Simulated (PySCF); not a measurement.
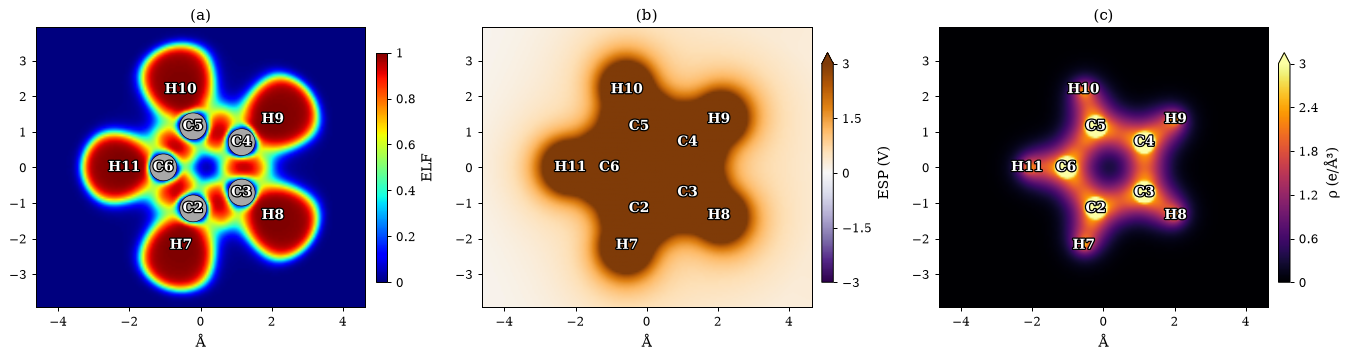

The picture shows: C7H8GeO2Ru (SMILES [O+]#[C-]->[Ru+]1234([GeH3])(<-[C-]#[O+])<-[cH]5[cH]->1[cH]->2[cH-]->3[cH]->45). (a) ELF; (b) electrostatic potential; (c) electron density on the plane of atoms C3, C4 and H9. Grey discs cover the atomic cores in the ELF map.

Geometry: PBE0-D3(BJ)/def2-SVP; core potentials replace the inner electrons of Ru.

All numbers below come from PBE0/def2-SVPD, SCF density, gas phase, scalar-relativistic core potentials on the heavy atoms in PySCF.

```xyz
19

Ru    0.1670    0.3637   -0.3782
C    -0.9628    0.4861    1.5602
C     0.0504    1.5016    1.5677
C     1.3137    0.8621    1.5020
C     1.0924   -0.5546    1.4539
C    -0.3123   -0.7797    1.5083
H    -2.0373    0.6501    1.6192
H    -0.1233    2.5751    1.6203
H     2.2835    1.3573    1.4964
H     1.8616   -1.3239    1.4180
H    -0.8041   -1.7515    1.5143
C     1.5323    0.2550   -1.6297
O     2.3996    0.1901   -2.3799
C    -0.8177    1.4602   -1.5032
O    -1.4379    2.1549   -2.1754
Ge   -0.8769   -1.5175   -1.5815
H    -2.3465   -1.7181   -1.1298
H    -0.1406   -2.8478   -1.2775
H    -0.9039   -1.3695   -3.1206
```

### What does the map show?

The section cuts through C and H sites. C–C (1.42 Å): the density is about 2 e/Å³ at the midpoint; the ELF peaks at about 0.95 between the atoms; localised, covalent bonding. C–H (1.09 Å): the density is about 2 e/Å³ at the midpoint; the ELF climbs to about 1 towards the hydrogen, as it does in any bond to H (a covalent bond by its length). The potential has no marked negative region in this plane.

Time and hardware: the TDDFT PBE0/def2-SVPD run behind this (19 atoms in its input) took 9.3 min (wall time) on one thread of Intel Xeon at 2.5 GHz, with a peak memory of 1.6 GiB. The host was shared with other jobs, which can slow a run.
